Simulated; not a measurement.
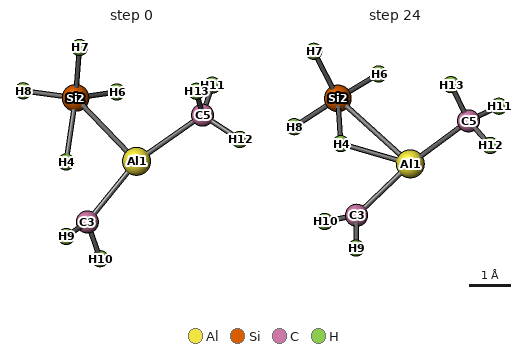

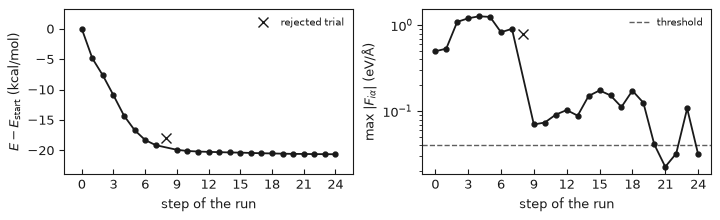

First and last geometry of a constrained relaxation of C2H9AlSi, with the history of the run. The picture is a ball-and-stick view, seen at a tilt.

The reaction that was planned forms Si2–H4 and breaks Al1–Si2, C3–H4 (atoms numbered from 1 in input order).

Method: RKS PBE0-D4/def2-SVP. (held fixed: the distance between atoms 2 (Si) and 4 (H), the distance between atoms 1 (Al) and 2 (Si), the distance between atoms 3 (C) and 4 (H), counting from 1; force threshold 0.04 eV/Å; at most 150 steps)

**Read the history and describe the run.**

It converged. Over 23 accepted moves (24 points after the start) the energy falls by 20.6 kcal/mol. Largest force component left free by the constraints: 0.5 eV/Å at the start, 0.032 eV/Å at the end. The line search rejected the trial step at point 8 of the run, counted from 0. The forces were under the threshold at step 21 (counted from 0), but the run went on from there. H10 moves most after the best rigid fit: 1.32 Å. By element the largest moves are H 1.32 Å, Al 0.46 Å, C 0.22 Å, Si 0.03 Å. Some distances before and after: Al1–H4 2.000 → 1.768 Å, Al1–C5 2.023 → 1.952 Å, Al1–C3 1.905 → 1.847 Å, Si2–H6 1.475 → 1.504 Å. Among the angles between lasting bonds that change: Al1–Si2–H8 146.8° → 116.5°, H4–Si2–H7 124.1° → 97.1°, Al1–Si2–H7 95.8° → 117.3°. The run took 64 s on 4 threads of Arm Neoverse N1 (shared host).
